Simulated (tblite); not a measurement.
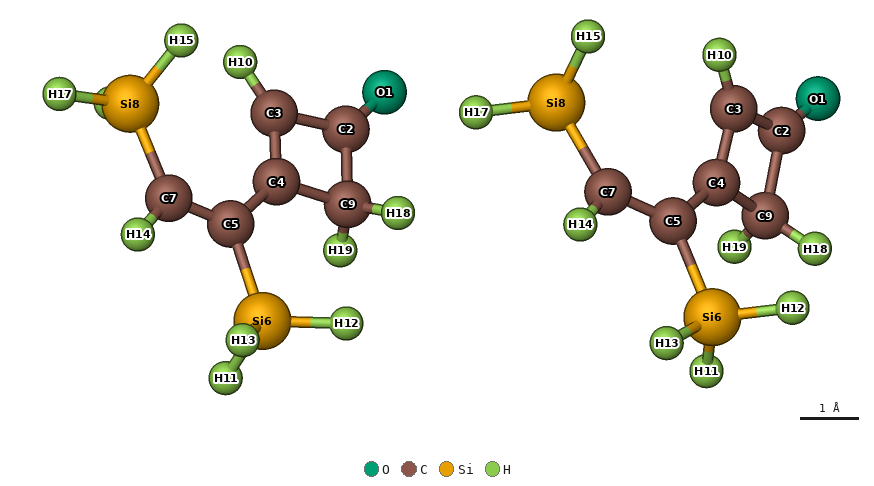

Two geometries of C6H10OSi2, drawn at one scale. One is the start of a relaxation, the other its converged end. A ball-and-stick model, seen at a tilt.

Level of theory: tblite, GFN2-xTB geometry optimisation, gas phase. 

Question: Which geometry has the lower energy?

Answer: The right one is the relaxed one. The atom that moves furthest after the best rigid fit is an H atom (1.11 Å). Largest moves by element: H 1.11 Å, C 0.54 Å, Si 0.29 Å, O 0.13 Å. Among the contacts that change: C–C 1.467 → 1.547 Å, C–Si 1.823 → 1.887 Å, C–O 1.256 → 1.199 Å, C–Si 1.849 → 1.902 Å. Bond angles that change, for instance: C–C–H 140.5° → 133.9°, C–C–H 127.5° → 133.4°, C–C–H 110.0° → 115.3°. Among other motions, torsion angles change about C–C by about 35°, C–Si by about 25°, C–Si by about 25°. After 184 geometry steps the energy has fallen by 0.672 eV.

The GFN2-xTB geometry optimisation behind this (19 atoms in its input) needed 1.8 s of wall time on one thread of Arm Neoverse V1, with a peak memory of 0.18 GiB. The host was shared, so the time is rough.
